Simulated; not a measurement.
# CHF$_{2}$S (charge −1): what the fields show

Input

```
crystal:
  periodic: [false, false, false]
  atoms:
    - {symbol: C, position_ang: [-1.119181, 1.309032, -0.156225]}
    - {symbol: F, position_ang: [-2.225273, 0.933592, 0.604227]}
    - {symbol: F, position_ang: [1.621219, 0.982802, 1.328975]}
    - {symbol: S, position_ang: [0.132175, 2.101867, 0.435897]}
    - {symbol: H, position_ang: [-1.170738, 0.765216, -1.107593]}
basis:
  gaussian:
    orbitals: def2-TZVPD
total_charge: -1
hamiltonian:
  xc: {name: PBE0}
output: {forces: true, orbitals: {seedname: orbitals}}
```

Command:

```sh
dft run input.yaml --threads 1 --pin off --max-ram 2610MiB --events-out events.jsonl --progress --plain --runs-dir runs
```

Geometry: PBE0-D3(BJ)/def2-SVPD.

Theory: isolated molecule in a Gaussian basis; Kohn-Sham density functional theory, functional PBE0.

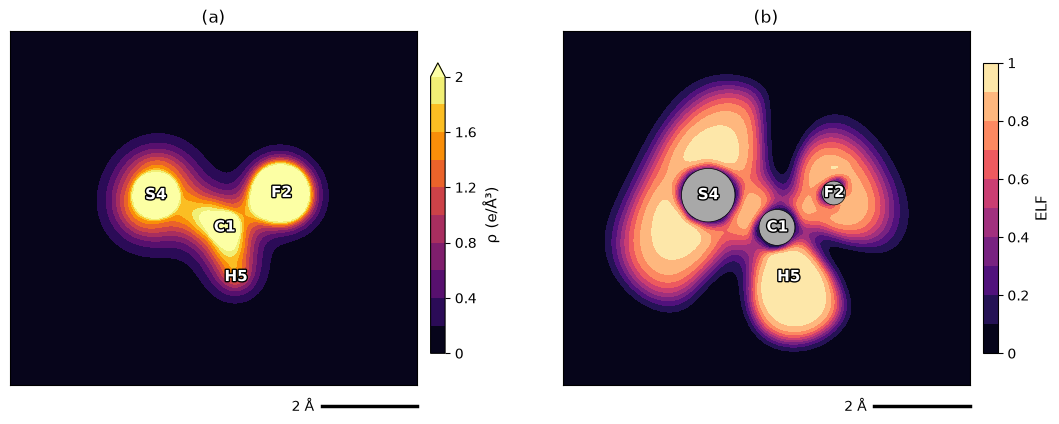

Figure 1. (a) electron density; (b) electron localisation function on the plane of atoms F2, C1 and S4. Grey discs cover the atomic cores in the ELF map.

**What do the fields say about this system?**

- The section cuts through C, F, S and H sites.
- C–F (1.39 Å): the density is about 2 e/Å³ at the midpoint, with its minimum of 1.6 e/Å³ about 0.5 Å from C; the ELF peaks at about 0.80 between the atoms, as expected for a shared but strongly polarised pair.
- C–S (1.60 Å): ρ at the midpoint is about 1.8 e/Å³; the ELF peaks at about 0.90 between the atoms (localised, covalent bonding).
- C–H (1.10 Å): ρ at the midpoint is about 2 e/Å³; the ELF climbs to about 1 towards the hydrogen, as it does in any bond to H (a covalent bond by its length).
- The ELF also peaks beside S4 and F2, away from the bonds: lone-pair regions.

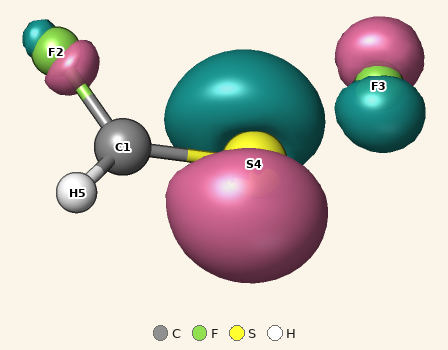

Figure 2. The HOMO−1 at ±0.2 Å⁻³ᐟ² (teal and pink are the two phases), seen at a tilt.

**What is the character of this orbital?**

By Hirshfeld shares it lies mainly on S4 (about 65 %), F3 (about 20 %) and C1 (about 10 %); largely a lone pair of S4. Its energy is −1.76 eV.

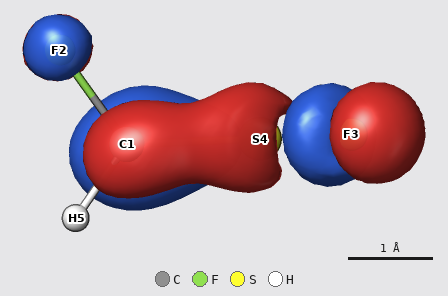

Figure 3. The HOMO at ±0.2 Å⁻³ᐟ² (blue and red are the two phases), seen at a tilt.

**Where does this orbital lie, and at what energy?**

Its weight (Hirshfeld) is mainly on F3 (about 35 %), C1 (about 30 %), S4 (about 20 %) and F2 (about 10 %). Its energy is −1.61 eV.

Cost: the run behind this (5 atoms in its input) took 3 s on one thread of Intel Xeon 6975P-C (Granite Rapids). The host was shared, so the time is rough. The program was a development build.
